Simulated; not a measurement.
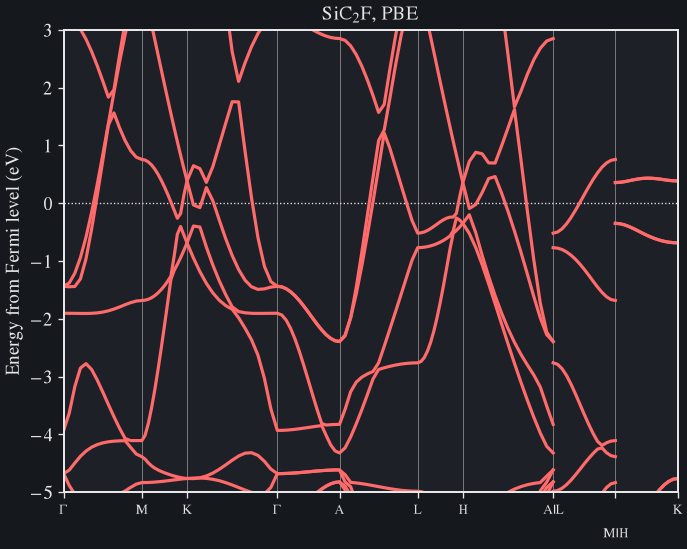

Band structure. Energies are counted from the Fermi level.

**What lattice type does the k path imply?**

A hexagonal (primitive) lattice: the path Γ–M–K–Γ–A–L–H–A|L–M|H–K runs through the special points of its Brillouin zone.

Calculation on SiC2F, space group P6/mmm (No. 191), 4 atoms in the cell; a = 3.52 Å, b = 3.52 Å, c = 3.83 Å, α = 90.00°, β = 90.00°, γ = 120.00°.

Computed with an electronic-structure code: DFT PBE, scalar-relativistic, plane waves, PAW, no spin polarisation, 18×18×12 k mesh, Gaussian smearing of 0.1 eV.

**Does this material conduct, going by its bands?**

A metal: 2 bands cross the Fermi level along this path.

**On which lines of the path do bands cross the Fermi level?**

Bands cross the Fermi level on Γ–M, M–K, K–Γ, A–L, L–H, H–A and L–M, and not on Γ–A and H–K.

The structure is an invented one, so it need not be a known or stable phase. The electron count is odd and the run has no spin polarisation, so a magnetic state may lie lower.

The PBE single point behind this (4 atoms in its input) took 1.8 min (wall time) on one thread of Arm Neoverse N1, with a peak memory of 0.46 GiB. The host was shared, so the time is rough. The program was a development build.
